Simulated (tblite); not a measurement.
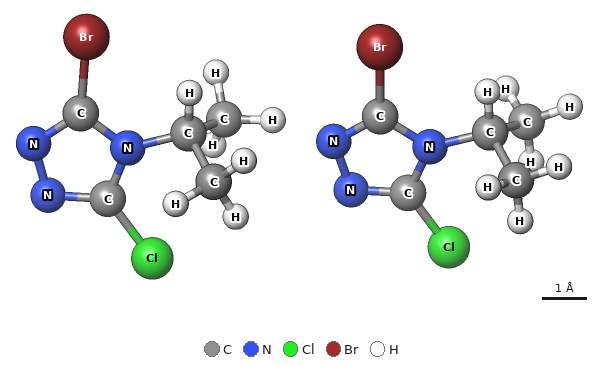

Two geometries of C$_{5}$H$_{7}$BrClN$_{3}$, drawn at one scale. One is the start of a relaxation, the other its converged end. The picture is a ball-and-stick view, seen face on.

Theory: GFN2-xTB geometry optimisation, gas phase in tblite 0.8.0. 

Q: Which of the two is the end point?

A: The right one is the relaxed one. The largest moves after the best rigid fit, 0.64 Å, are those of H atoms. Largest moves by element: H 0.64 Å, Cl 0.46 Å, Br 0.39 Å, C 0.23 Å, N 0.22 Å. Some distances before and after: C–Cl 1.769 → 1.686 Å, C–N 1.368 → 1.302 Å, Br–C 1.905 → 1.854 Å, C–C 1.477 → 1.526 Å. Bond angles that change, for instance: C–N–C 107.8° → 101.5°, N–C–N 106.1° → 111.9°, N–C–Br 130.4° → 124.6°. Among other motions, torsion angles change about C–C by about 30°, C–C by about 25°. Over 91 geometry steps the energy falls by 74.0 kJ/mol.

The GFN2-xTB geometry optimisation behind this (17 atoms in its input) took 0.88 s of wall time on one thread of Arm Neoverse V1, with a peak memory of 0.18 GiB. The host was shared with other jobs, which can slow a run.
